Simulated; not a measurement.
# How does a perpendicular field change the gap of a stack? 1T-TiO2 bilayer, AA; H-type MoTe2 bilayer, AA'; and others

A field along the normal shifts the electron levels of the layers of a stack against each other, which can narrow the gap. How much does it do so in these stacks?

**Method.** Plane waves with PAW datasets (the program's set soft_2), functional as listed. Cell and atoms are relaxed without field and then held; the field is the one outside the slab, along the direction from the lower to the upper layer, with a dipole correction. It raises electron energies on the upper side; 18 Å of vacuum. The vacuum step is the upper level less the lower, without field. Each gap is the smaller of those found on the symmetry path and on the k-mesh.

What came out:

```tsv
stack	functional	outer atoms apart (Å)	vacuum step (eV)	gap, no field (eV)	largest field (V/Å)	gap there (eV)	mean slope (eV per V/Å)
1T-TiO2 bilayer, AA	LDA	6.4	0.00	2.70	0.35	2.27	−1.25
arsenene 3 layers, AA'	PBE-D3(BJ)	11.9	0.00	0.99	0.4	0.57	−1.07
H-type WS2 bilayer, AA'	PBE-D3(BJ)	9.2	0.00	1.35	0.4	1.25	−0.25
In2Se2 bilayer, AA'	PBE-D3(BJ)	13.8	0.00	1.08	0.4	0.98	−0.25
1T-GeS2 bilayer, AA	PBEsol-D3(BJ)	8.3	0.00	0.58	0.25	0.53	−0.19
H-type WS2 bilayer, 3R (AB)	PBE-D3(BJ)	9.2	−0.08	1.36	0.4	1.30	−0.16
H-type MoTe2 bilayer, AA'	PBEsol-D3(BJ)	10.3	0.00	0.64	0.35	0.63	−0.03
```

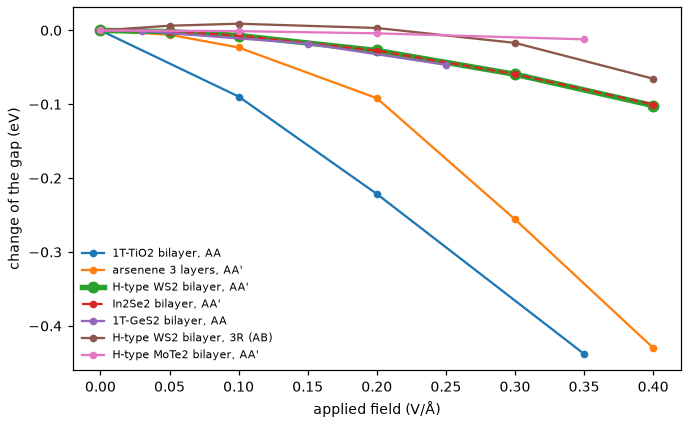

Change of the gap against field.

**Answer.** The mean slope runs from −1.25 (1T-TiO2 bilayer, AA) to −0.03 eV per V/Å (H-type MoTe2 bilayer, AA'). The gap changes by under 0.02 eV in 1 of 7. Unscreened, electron energies at the outer atoms would part by the field times their distance, 6.4 eV per V/Å for 1T-TiO2 bilayer, AA; its mean slope is 20 % of that, as the stack screens the field and band edges need not sit on the outer layers.

**Limits.** The change need not be linear, and the largest fields differ between rows. Functionals are mixed. Spin-orbit coupling is left out; slopes are formed before rounding. Magnetic stacks, RPBE runs, gaps under 0.3 eV, affinities under 2.5 eV (where a strong field can spill charge into the vacuum) and elements from Hg on are not in this series. The table is a selection: not every member that was run is listed.

Measured cost of this study's runs, whether or not they are used above (cutoff 420 eV), on shared hosts:

| run | level | formula | atoms | k-mesh | hardware | runs | wall time |
| --- | --- | --- | --- | --- | --- | --- | --- |
| cell relaxation | LDA | TiO2 | 6 | 12×12×1 | 2 threads of Arm Neoverse V1 | 1 | 99 s |
| SCF, bands and DOS | LDA | TiO2 | 6 | 18×18×1 | 2 threads of Arm Neoverse V1 | 2 | 48 to 54 s each |
| SCF and bands | LDA | TiO2 | 6 | 18×18×1 | 2 threads of Arm Neoverse V1 | 4 | 30 to 32 s each |
| cell relaxation | PBE-D3(BJ) | As; InSe | 6 to 8 | 12×12×1 | 4 threads of Intel Xeon Platinum 8488C (Sapphire Rapids) | 2 | 80 to 97 s each |
| SCF, bands and DOS | PBE-D3(BJ) | As; InSe | 6 to 8 | 12×12×1 to 18×18×1 | 4 threads of Intel Xeon Platinum 8488C (Sapphire Rapids) | 2 | 24 to 25 s each |
| SCF and bands | PBE-D3(BJ) | As; InSe | 6 to 8 | 12×12×1 to 18×18×1 | 4 threads of Intel Xeon Platinum 8488C (Sapphire Rapids) | 20 | 24 to 32 s each |
| cell relaxation | PBE-D3(BJ) | WS2 | 6 | 12×12×1 | 2 threads of Intel Xeon at 2.50GHz (Skylake/Cascade Lake) | 2 | 3.6 to 4.2 min each |
| SCF, bands and DOS | PBE-D3(BJ) | WS2 | 6 | 18×18×1 | 2 threads of Intel Xeon at 2.50GHz (Skylake/Cascade Lake) | 2 | 47 to 49 s each |
| SCF and bands | PBE-D3(BJ) | WS2 | 6 | 18×18×1 | 2 threads of Intel Xeon at 2.50GHz (Skylake/Cascade Lake) | 20 | 48 to 56 s each |
| cell relaxation | PBEsol-D3(BJ) | GeS2; Te2Mo | 6 | 12×12×1 | 4 threads of Arm Neoverse V2 | 2 | 46 to 61 s each |
| SCF, bands and DOS | PBEsol-D3(BJ) | GeS2; Te2Mo | 6 | 18×18×1 | 4 threads of Arm Neoverse V2 | 4 | 23 to 43 s each |
| SCF and bands | PBEsol-D3(BJ) | GeS2; Te2Mo | 6 | 18×18×1 | 4 threads of Arm Neoverse V2 | 8 | 15 to 35 s each |
| relaxation of atoms | PBEsol-D3(BJ) | GeS2 | 6 | 12×12×1 | 4 threads of Arm Neoverse V2 | 2 | 14 to 15 s each |
| SCF and bands | PBE, spin-orbit | GeS2 | 6 | 12×12×1 | 4 threads of Arm Neoverse V2 | 2 | 63 to 83 s each |

[Logs are printed without paths, hosts, clocks, repeated set-up lines and the standing remarks that a program may print on its own settings, such as how far it seeks lower states.]
